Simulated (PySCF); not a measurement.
C₂H₆NaO (charge +1)

Input

```
{"job": {"kind": "inter", "xc": "wB97M-D3(BJ)", "basis": "def2-TZVPD", "pairs": false}, "charge": 1, "multiplicity": 1, "parts": [{"atoms": "0-0", "charge": 1, "multiplicity": 1}, {"atoms": "1-9", "charge": 0, "multiplicity": 1}]}
Na     0.316534     1.753062    -1.109370
C      2.983643     1.165159     0.011390
C      3.013161     2.665154     0.162584
O      1.772871     3.191415    -0.335967
H      2.174144     0.712692     0.609209
H      3.919084     0.725524     0.379817
H      2.898870     0.865504    -1.047129
H      3.848571     3.096473    -0.407601
H      3.131156     2.946418     1.218988
H      1.763766     4.149018    -0.245807
```

Launched as:

```sh
OMP_NUM_THREADS=1 python cluster_run.py task.json out
```

Geometry: PBE0-D3(BJ)/def2-SVPD.

Method: PySCF, wB97M-D3(BJ)/def2-TZVPD, SCF density, gas phase.

Q: What will maps of the electron density and electron localisation function show?

A: C–O (1.44 Å): the density is about 1.9 e/Å³ at the midpoint, with its minimum of 1.6 e/Å³ about 0.5 Å from C; the ELF peaks at about 0.90 between the atoms; a shared but strongly polarised pair.
C–C (1.51 Å): ρ is about 1.8 e/Å³ halfway; the ELF peaks at about 0.95 between the atoms, as expected for a covalent bond.
Na–O (2.19 Å): ρ at the midpoint is about 0.23 e/Å³; the ELF peaks at about 0.90 in the valence shell of O, 0.6 Å from its nucleus, and is about 0.15 at the midpoint: a closed-shell, largely ionic contact.
C–Na (2.95 Å): ρ at the midpoint is about 0.06 e/Å³; the ELF is about 0.05 at the midpoint.

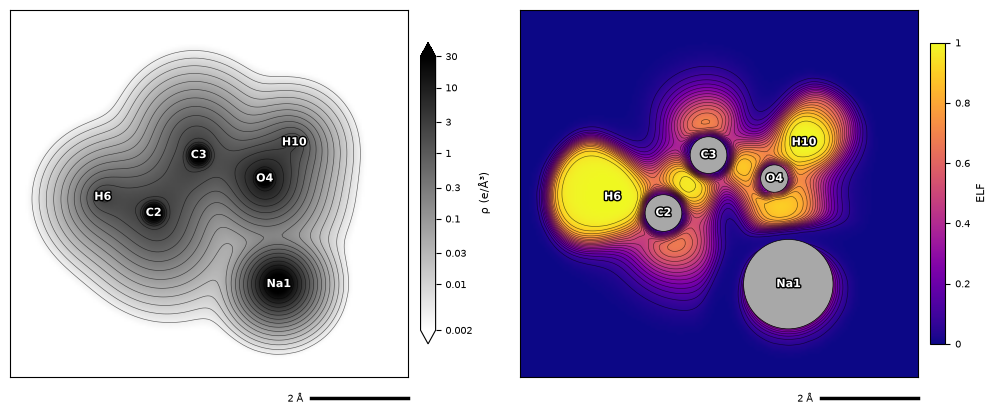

Computed electron density and electron localisation function on the plane of atoms Na1, C2 and C3, in this order. Grey discs cover the atomic cores in the ELF map. 

Time and hardware: the PySCF run behind this (10 atoms in its input) took 81 s on one thread of Arm Neoverse N1, with a peak memory of 0.65 GiB. The host was shared with other jobs.
